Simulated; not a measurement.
YGe2Rh2: geometry relaxation (part 1 of 2)

YGe2Rh2 (I4/mmm, 5 atoms in the cell), computed with DFT r2SCAN, scalar-relativistic, plane waves, PAW, no spin polarisation.

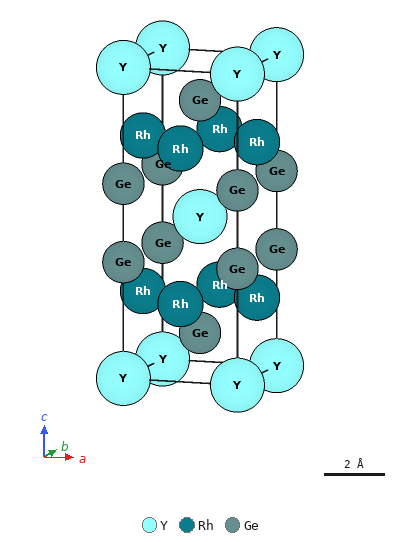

Figure 1. The starting structure (spheres-only view of the cell 2 times as large as that of the calculation, set on its symmetry axes, seen slightly off an axis).

## The input
```yaml
crystal:
  lattice:
    - [-2.0166742019, 2.0166742019, 5.2812903603]
    - [2.0166742019, -2.0166742019, 5.2812903603]
    - [2.0166742019, 2.0166742019, -5.2812903603]
  atoms:
    - { symbol: "Y", position: [0.0, 0.0, 0.0] }
    - { symbol: Rh, position: [0.75, 0.25, 0.5] }
    - { symbol: Rh, position: [0.25, 0.75, 0.5] }
    - { symbol: Ge, position: [0.374, 0.374, 0.0] }
    - { symbol: Ge, position: [0.626, 0.626, 0.0] }
basis:
  ecutwfc: 500
  ecutrho_ratio: 4
kpoints:
  mp_grid: { grid: [10, 10, 10] }
hamiltonian:
  xc: r2scan
scf:
  occupations: { method: gaussian, width: 0.05 }
output:
  forces: true
  stress: true
  eigenvalues: true
relax:
  f_tol: 0.02
  max_steps: 40
  cell: { stress_tol: 0.2, fix: [volume] }
```

Run on 8 threads of Intel Xeon (Granite Rapids), 32 GiB of memory available, shared host.

Launch command:
```bash
dft run input.yaml --threads 8 --pin off --max-ram 15360MiB --backend cpu --events-out ev --progress --plain --runs-dir out
```

## What the program printed
```
basis.fft_grid_basis auto: the FFT boxes are laid along the combinations [[1, 0, 1], [0, 1, 1], [0, 0, 1]] of the cell's own vectors, 4.033, 4.033 and 6.002 Å long. The dense box has 30×30×45 points. Along the cell's own vectors, as sized, it would have 45×45×45, 2.25 times as many. Of the 16 symmetry operations that the crystal satisfies within crystal.symmetry.tolerance (time reversal apart; of a slab, those that keep its plane) the dense box along the cell's own vectors carries 16, and the one as laid loses 12 of those. basis.fft_grid_basis: typed keeps the cell's own vectors: state it where this run's energies or levels are differenced outside the engine with another run's, or held beside a run that keeps those vectors.
Engine: dft, x86_64-unknown-linux-gnu
Pseudopotentials: kind: paw
Pseudopotential: Y, paw, valence charge 11, recommended cutoff 500 eV (meta_gga), Y.paw
Pseudopotential: Rh, paw, valence charge 17, recommended cutoff 500 eV (meta_gga), Rh.paw
Pseudopotential: Ge, paw, valence charge 14, recommended cutoff 500 eV (meta_gga), Ge.paw
Functional definition: r2SCAN
  parameter k0 = 0.174
  parameter k1 = 0.065
  parameter a1 = 4.9479
  exchange = r2scan_x(k0 = k0, k1 = k1, a1 = a1)
  correlation = r2scan_c
Crystal: 5 atoms, lattice volume = 85.916 Å³
Basis set: ecut = 500 eV, 2163 PW (Γ), FFT grids on a1+a3, a2+a3, a3, exchange–correlation on 120×120×180 points (64 copies of the dense FFT grid, shifted against one another)
Bands: 44, of which v1, the nominal top of the filled ones, is band 37 counted from 1 (36 counted from 0)
Symmetry: 16 space group operations
Space group: I4/mmm (ITA 139), of the structure as read, at distance tolerance 4.4e-5 Å
k-points: 102 of 1000
Non-local potential: Y, projectors of the file, l = 0: 3, l = 1: 2, l = 2: 2, l = 3: 1
Non-local potential: Rh, projectors of the file, l = 0: 3, l = 1: 2, l = 2: 2, l = 3: 1
Non-local potential: Ge, projectors of the file, l = 0: 2, l = 1: 2, l = 2: 3, l = 3: 1
PAW form: soft (Blöchl's): semilocal exchange-correlation on the pseudo side does not see the compensation charge
PAW frozen core: Y, regenerated for the run's functional (the file was generated under x = pbe(κ = 0.804, μ = 0.2195149727645171), c = pbe(β = 0.06672455060314922))
PAW frozen core: Rh, regenerated for the run's functional (the file was generated under x = pbe(κ = 0.804, μ = 0.2195149727645171), c = pbe(β = 0.06672455060314922))
PAW frozen core: Ge, regenerated for the run's functional (the file was generated under x = pbe(κ = 0.804, μ = 0.2195149727645171), c = pbe(β = 0.06672455060314922))
PAW one-centre angular grid: Y, 590 points (default); XC on 160 Gauss nodes
PAW one-centre angular grid: Rh, 590 points (default); XC on 160 Gauss nodes
PAW one-centre angular grid: Ge, 590 points (default); XC on 160 Gauss nodes
Initial density: superposition of atomic densities (neutral atoms: chi_scale 0, normalization atom), corrected by the library's trained network
Initial wavefunctions: pseudopotential atomic-orbital guess
Functional: x = r2scan, c = r2scan; τ floored in thin density (d = 2e-4 eV/Å³)
SCF iter   1: F=—  HF=-25300.751641 eV  |F-HF|=—  |Δ(HF+E_count)|=         —  Δρ=9.57e-3  dr2=1.15e-1  dr2_τ=4.57e-2  ethr=1.77e-3  ⟨swp⟩=6.0  Hψ=15452  notcnv=0  defer=25
preconditioner: auto → Kerker (q_TF=auto, 2.655 Å⁻¹)  [metal: Δε(μ)=0.027 eV  Ē_g=17.154 eV  σ=0.050 eV  W_gap=0.28  n_scr=32 (ndim 8)  ℏωp=29.7 eV  f_vac=0.000  D(μ)=2.00/eV (n_scr^D=10)]
SCF iter   2: F=—  HF=-25300.792334 eV  |F-HF|=—  |Δ(HF+E_count)|=   4.07e-2  Δρ=5.54e-3  dr2=4.20e-2  dr2_τ=1.34e-3  ethr=1.58e-4  ⟨swp⟩=2.0  Hψ=8714  notcnv=0  defer=160
SCF iter   3: F=—  HF=-25300.787116 eV  |F-HF|=—  |Δ(HF+E_count)|=   5.22e-3  Δρ=2.13e-3  dr2=7.08e-3  dr2_τ=2.30e-4  ethr=5.76e-5  ⟨swp⟩=2.1  Hψ=5445  notcnv=0  defer=160
SCF iter   4: F=—  HF=-25300.786307 eV  |F-HF|=—  |Δ(HF+E_count)|=   8.09e-4  Δρ=9.09e-4  dr2=7.99e-4  dr2_τ=1.01e-4  ethr=9.70e-6  ⟨swp⟩=2.0  Hψ=7381  notcnv=0  defer=160
SCF iter   5: F=—  HF=-25300.786329 eV  |F-HF|=—  |Δ(HF+E_count)|=   2.24e-5  Δρ=4.12e-4  dr2=1.26e-4  dr2_τ=7.02e-6  ethr=1.09e-6  ⟨swp⟩=2.0  Hψ=7093  notcnv=0  defer=160
SCF iter   6: F=—  HF=-25300.786374 eV  |F-HF|=—  |Δ(HF+E_count)|=   4.48e-5  Δρ=1.05e-4  dr2=9.06e-6  dr2_τ=4.30e-7  ethr=1.73e-7  ⟨swp⟩=2.0  Hψ=5945  notcnv=0  defer=160
SCF iter   7: F=—  HF=-25300.786387 eV  |F-HF|=—  |Δ(HF+E_count)|=   1.27e-5  Δρ=3.90e-5  dr2=2.39e-6  dr2_τ=6.53e-8  ethr=1.24e-8  ⟨swp⟩=2.0  Hψ=7367  notcnv=0  defer=160
SCF iter   8: F=—  HF=-25300.786387 eV  |F-HF|=—  |Δ(HF+E_count)|=   3.06e-8  Δρ=1.08e-5  dr2=1.48e-7  dr2_τ=6.91e-9  ethr=3.27e-9  ⟨swp⟩=2.0  Hψ=5554  notcnv=0  defer=160
SCF iter   9: F=-25300.786387 eV  HF=-25300.786387 eV  |F-HF|=3.17e-9  |Δ(HF+E_count)|=   6.92e-8  Δρ=3.46e-6  dr2=1.98e-8  dr2_τ=3.78e-10  ethr=1.37e-10  ⟨swp⟩=8.9  Hψ=15854  notcnv=0
SCF 1 converged in 9 iterations: F = -25300.786387 eV  dr2 = 1.98e-8
  greatest PAW one-centre occupation: 1.000 electrons in one spin orbital (limit 2), on the Rh atom at site 2 (counted from 0), in its partial waves of l = 1
relax step   1: F+E_penalty+E_count = -25300.78638691 eV  Δ(F+E_penalty+E_count) = +0.000e0 eV  max|allowed force component| = 9.329e-1 eV/Å  Δτ_max = 0.0000 Å  P = +4.014 GPa  Ω = 85.916 Å³  fix = [volume]  reactions: volume +4.014 GPa  (9 SCF iters, dr2 threshold 1.00e-7 eV, accepted)
Basis set: ecut = 500 eV, 2179 PW (Γ), FFT grids on a1+a3, a2+a3, a3, exchange–correlation on 120×120×180 points (64 copies of the dense FFT grid, shifted against one another)
Initial density: handed on by an earlier stage of this run
Initial wavefunctions: those handed on with the density
iter 1 solved again at ethr=1.13e-5 eV; its pass at ethr=3.10e-3 eV (dr2=8.24e-3 eV) is discarded
SCF iter   1: F=—  HF=-25300.763346 eV  |F-HF|=—  |Δ(HF+E_count)|=         —  Δρ=4.55e-3  dr2=9.13e-3  dr2_τ=1.34e-1  ethr=1.13e-5  ⟨swp⟩=2.2  Hψ=23555  notcnv=0
preconditioner: auto → Kerker (q_TF=auto, 2.655 Å⁻¹)  [metal: Δε(μ)=0.007 eV  Ē_g=16.969 eV  σ=0.050 eV  W_gap=0.08  n_scr=32 (ndim 8)  ℏωp=29.7 eV  f_vac=0.000  D(μ)=2.62/eV (n_scr^D=14)]
SCF iter   2: F=—  HF=-25300.878988 eV  |F-HF|=—  |Δ(HF+E_count)|=   1.16e-1  Δρ=2.67e-3  dr2=2.44e-3  dr2_τ=1.00e-4  ethr=1.13e-5  ⟨swp⟩=2.0  Hψ=8979  notcnv=0
SCF iter   3: F=—  HF=-25300.879590 eV  |F-HF|=—  |Δ(HF+E_count)|=   6.02e-4  Δρ=6.37e-4  dr2=2.87e-4  dr2_τ=3.12e-5  ethr=3.34e-6  ⟨swp⟩=2.0  Hψ=7242  notcnv=0
SCF iter   4: F=—  HF=-25300.879682 eV  |F-HF|=—  |Δ(HF+E_count)|=   9.21e-5  Δρ=3.36e-4  dr2=1.27e-4  dr2_τ=1.19e-5  ethr=3.93e-7  ⟨swp⟩=3.0  Hψ=8131  notcnv=0
SCF iter   5: F=—  HF=-25300.879689 eV  |F-HF|=—  |Δ(HF+E_count)|=   6.67e-6  Δρ=1.87e-4  dr2=2.72e-5  dr2_τ=1.39e-6  ethr=1.75e-7  ⟨swp⟩=2.0  Hψ=5652  notcnv=0
SCF iter   6: F=—  HF=-25300.879698 eV  |F-HF|=—  |Δ(HF+E_count)|=   8.81e-6  Δρ=6.36e-5  dr2=4.14e-6  dr2_τ=9.51e-8  ethr=3.72e-8  ⟨swp⟩=2.0  Hψ=5945  notcnv=0
SCF iter   7: F=—  HF=-25300.879700 eV  |F-HF|=—  |Δ(HF+E_count)|=   2.80e-6  Δρ=2.99e-5  dr2=9.42e-7  dr2_τ=1.49e-8  ethr=5.67e-9  ⟨swp⟩=2.0  Hψ=7269  notcnv=0
SCF iter   8: F=-25300.879701 eV  HF=-25300.879701 eV  |F-HF|=1.56e-8  |Δ(HF+E_count)|=   6.37e-8  Δρ=9.18e-6  dr2=1.36e-7  dr2_τ=2.83e-9  ethr=6.85e-10  ⟨swp⟩=5.1  Hψ=16422  notcnv=0
SCF 2 converged in 8 iterations: F = -25300.879701 eV  dr2 = 1.36e-7
relax step   2: F+E_penalty+E_count = -25300.87970052 eV  Δ(F+E_penalty+E_count) = -9.331e-2 eV  max|allowed force component| = 9.135e-2 eV/Å  Δτ_max = 0.0416 Å  P = +1.964 GPa  Ω = 85.916 Å³  energy of the carried Pulay correction = +1.877e-17 eV  fix = [volume]  reactions: volume +1.964 GPa  (8 SCF iters, dr2 threshold 5.00e-7 eV, accepted)
iter 1 solved again at ethr=9.75e-7 eV; its pass at ethr=3.10e-3 eV (dr2=7.12e-4 eV) is discarded
SCF iter   1: F=—  HF=-25300.878869 eV  |F-HF|=—  |Δ(HF+E_count)|=         —  Δρ=9.09e-4  dr2=6.81e-4  dr2_τ=1.86e-3  ethr=9.75e-7  ⟨swp⟩=2.7  Hψ=19437  notcnv=0
preconditioner: auto → Kerker (q_TF=auto, 2.655 Å⁻¹)  [metal: Δε(μ)=0.021 eV  Ē_g=16.963 eV  σ=0.050 eV  W_gap=0.23  n_scr=32 (ndim 8)  ℏωp=29.7 eV  f_vac=0.000  D(μ)=2.61/eV (n_scr^D=14)]
SCF iter   2: F=—  HF=-25300.880503 eV  |F-HF|=—  |Δ(HF+E_count)|=   1.63e-3  Δρ=4.73e-4  dr2=9.79e-5  dr2_τ=9.51e-6  ethr=9.34e-7  ⟨swp⟩=2.0  Hψ=7620  notcnv=0
SCF iter   3: F=—  HF=-25300.880508 eV  |F-HF|=—  |Δ(HF+E_count)|=   4.98e-6  Δρ=1.64e-4  dr2=2.71e-5  dr2_τ=1.05e-6  ethr=1.34e-7  ⟨swp⟩=1.8  Hψ=6575  notcnv=0
SCF iter   4: F=—  HF=-25300.880509 eV  |F-HF|=—  |Δ(HF+E_count)|=   5.89e-7  Δρ=4.98e-5  dr2=2.15e-6  dr2_τ=5.35e-8  ethr=3.71e-8  ⟨swp⟩=2.2  Hψ=6065  notcnv=0
SCF iter   5: F=—  HF=-25300.880509 eV  |F-HF|=—  |Δ(HF+E_count)|=   1.73e-7  Δρ=1.99e-5  dr2=6.36e-7  dr2_τ=2.76e-8  ethr=6.85e-10  ⟨swp⟩=5.1  Hψ=18654  notcnv=0
SCF iter   6: F=-25300.880509 eV  HF=-25300.880509 eV  |F-HF|=1.26e-8  |Δ(HF+E_count)|=   1.17e-7  Δρ=6.42e-6  dr2=5.05e-8  dr2_τ=1.59e-9  ethr=6.85e-10  ⟨swp⟩=4.0  Hψ=13681  notcnv=0
SCF 3 converged in 6 iterations: F = -25300.880509 eV  dr2 = 5.05e-8
relax step   3: F+E_penalty+E_count = -25300.88050858 eV  Δ(F+E_penalty+E_count) = -8.081e-4 eV  max|allowed force component| = 2.220e-2 eV/Å  Δτ_max = 0.0070 Å  P = +1.774 GPa  Ω = 85.916 Å³  energy of the carried Pulay correction = -4.692e-18 eV  fix = [volume]  reactions: volume +1.774 GPa  (6 SCF iters, dr2 threshold 5.00e-7 eV, accepted)
iter 1 solved again at ethr=3.12e-8 eV; its pass at ethr=3.10e-3 eV (dr2=2.28e-5 eV) is discarded
SCF iter   1: F=—  HF=-25300.880497 eV  |F-HF|=—  |Δ(HF+E_count)|=         —  Δρ=1.72e-4  dr2=2.31e-5  dr2_τ=6.55e-5  ethr=3.12e-8  ⟨swp⟩=2.9  Hψ=18783  notcnv=0
preconditioner: auto → Kerker (q_TF=auto, 2.655 Å⁻¹)  [metal: Δε(μ)=0.015 eV  Ē_g=16.966 eV  σ=0.050 eV  W_gap=0.16  n_scr=32 (ndim 8)  ℏωp=29.7 eV  f_vac=0.000  D(μ)=2.66/eV (n_scr^D=14)]
SCF iter   2: F=—  HF=-25300.880555 eV  |F-HF|=—  |Δ(HF+E_count)|=   5.81e-5  Δρ=9.05e-5  dr2=3.21e-6  dr2_τ=3.39e-7  ethr=3.12e-8  ⟨swp⟩=2.0  Hψ=7616  notcnv=0
SCF iter   3: F=—  HF=-25300.880556 eV  |F-HF|=—  |Δ(HF+E_count)|=   2.42e-7  Δρ=3.14e-5  dr2=8.84e-7  dr2_τ=3.80e-8  ethr=4.40e-9  ⟨swp⟩=2.0  Hψ=7281  notcnv=0
SCF iter   4: F=—  HF=-25300.880556 eV  |F-HF|=—  |Δ(HF+E_count)|=   3.88e-8  Δρ=9.00e-6  dr2=6.32e-8  dr2_τ=1.95e-9  ethr=1.21e-9  ⟨swp⟩=2.2  Hψ=6085  notcnv=0
SCF iter   5: F=-25300.880556 eV  HF=-25300.880556 eV  |F-HF|=1.92e-8  |Δ(HF+E_count)|=   5.57e-9  Δρ=3.50e-6  dr2=2.02e-8  dr2_τ=8.59e-10  ethr=4.22e-11  ⟨swp⟩=4.0  Hψ=13815  notcnv=0
SCF 4 converged in 5 iterations: F = -25300.880556 eV  dr2 = 2.02e-8
relax step   4: F+E_penalty+E_count = -25300.88055563 eV  Δ(F+E_penalty+E_count) = -4.705e-5 eV  max|allowed force component| = 4.200e-4 eV/Å  Δτ_max = 0.0014 Å  P = +1.811 GPa  Ω = 85.916 Å³  fix = [volume]  reactions: volume +1.811 GPa  (5 SCF iters, dr2 threshold 3.08e-8 eV, accepted)
Initial wavefunctions: pseudopotential atomic-orbital guess (no wavefunctions were taken with the density)
iter 1 solved again at ethr=1.78e-7 eV; its pass at ethr=3.10e-3 eV (dr2=1.30e-4 eV) is discarded
SCF iter   1: F=—  HF=-25300.879253 eV  |F-HF|=—  |Δ(HF+E_count)|=         —  Δρ=4.54e-4  dr2=3.69e-6  dr2_τ=2.46e-6  ethr=1.78e-7  ⟨swp⟩=3.0  Hψ=25668  notcnv=0
preconditioner: auto → Kerker (q_TF=auto, 2.655 Å⁻¹)  [metal: Δε(μ)=0.014 eV  Ē_g=16.966 eV  σ=0.050 eV  W_gap=0.16  n_scr=32 (ndim 8)  ℏωp=29.7 eV  f_vac=0.000  D(μ)=2.66/eV (n_scr^D=14)]
SCF iter   2: F=—  HF=-25300.880289 eV  |F-HF|=—  |Δ(HF+E_count)|=   1.04e-3  Δρ=2.30e-4  dr2=8.82e-7  dr2_τ=1.56e-5  ethr=5.05e-9  ⟨swp⟩=2.0  Hψ=7404  notcnv=0
SCF iter   3: F=—  HF=-25300.880698 eV  |F-HF|=—  |Δ(HF+E_count)|=   4.09e-4  Δρ=1.87e-5  dr2=4.85e-8  dr2_τ=9.80e-8  ethr=1.21e-9  ⟨swp⟩=2.0  Hψ=7858  notcnv=0
SCF iter   4: F=—  HF=-25300.880700 eV  |F-HF|=—  |Δ(HF+E_count)|=   2.25e-6  Δρ=4.39e-6  dr2=9.49e-9  dr2_τ=1.31e-9  ethr=6.65e-11  ⟨swp⟩=2.0  Hψ=7294  notcnv=0
SCF iter   5: F=-25300.880700 eV  HF=-25300.880700 eV  |F-HF|=1.19e-9  |Δ(HF+E_count)|=   3.21e-8  Δρ=1.03e-6  dr2=6.53e-10  dr2_τ=1.85e-10  ethr=1.10e-12  ⟨swp⟩=2.9  Hψ=18323  notcnv=0
SCF 5 converged in 5 iterations: F = -25300.880700 eV  dr2 = 6.53e-10
relax step   5: F+E_penalty+E_count = -25300.88070015 eV  Δ(F+E_penalty+E_count) = -1.445e-4 eV  max|allowed force component| = 3.490e-4 eV/Å  Δτ_max = 0.0000 Å  P = +1.812 GPa  Ω = 85.916 Å³  fix = [volume]  reactions: volume +1.812 GPa  stress off target by 1.05e-2 GPa on what of the cell is left free  SCF on the basis re-selected at this cell (its energy is not comparable with the rows above)  (5 SCF iters)
```

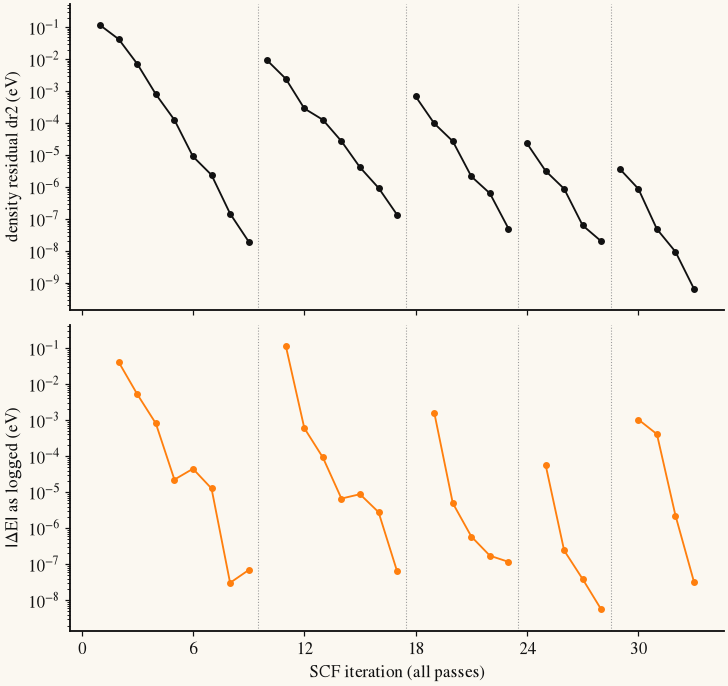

Figure 2. Convergence of the self-consistent field: density residual dr2 and size of the energy change against the SCF iteration. The dotted lines part the SCF passes of the relaxation: geometry steps, rejected trials and re-solves on a re-selected basis. The 5 passes take 5 to 9 iterations each, 33 in all.

Timing: the r2SCAN fixed-volume relaxation behind this (5 atoms in its input) needed 15 s of wall time on 8 threads of Intel Xeon 6975P-C (Granite Rapids). The machine was shared, so the time is rough. The program was a development build.
